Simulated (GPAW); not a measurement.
# Charge redistribution in RbVF₃

RbVF₃ in the cubic space group Pm3̄m, with a = 4.236 Å. Plotted is the PBE density from GPAW (a 550 eV cutoff and 5 × 5 × 5 k-points) minus the superposed densities of free spherical atoms, in a plane that holds the shortest V–F distance. The cell and the atoms were relaxed with PBE first. The run is spin-polarised and started ferromagnetic. Orange marks more electrons than in the free atoms, purple fewer; grey discs hide the 0.65 Å about each nucleus in or near the plane. Values under −0.35 e/Å³, found near nuclei, share the last colour.

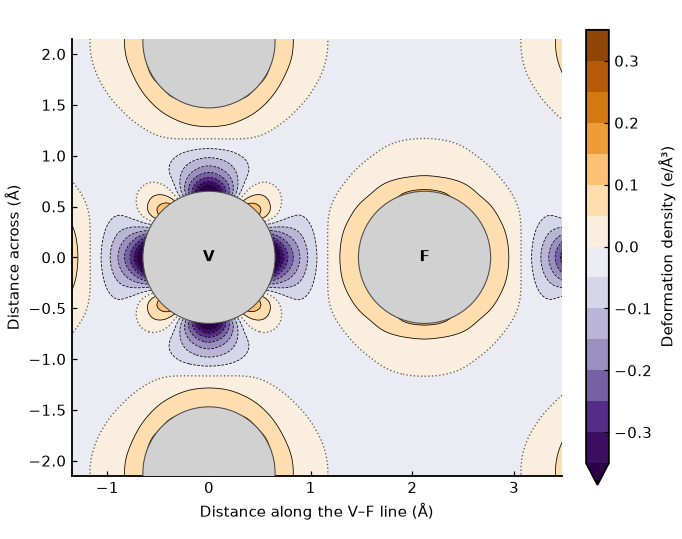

V and F are 2.12 Å apart. Halfway between them the deformation density is −0.050 e/Å³. Summed over the region nearest to each atom, the charges are F −0.10 e, V +0.06 e and Rb +0.24 e (positive: electrons lost). Charges counted in this way are much smaller than oxidation numbers. In the whole cell, more than half an ångström from the nuclei, the deformation density runs from −0.869 to 0.682 e/Å³. The run says nothing on whether this crystal structure is the stable one.

Values given without a source come from calculations.

Measured cost: 20 s on 4 MPI ranks of Arm Neoverse N1, shared host (GPAW, SCF and density, PBE, spin-polarised, RbVF3, 5 atoms, k-mesh 5×5×5, cutoff 550 eV).
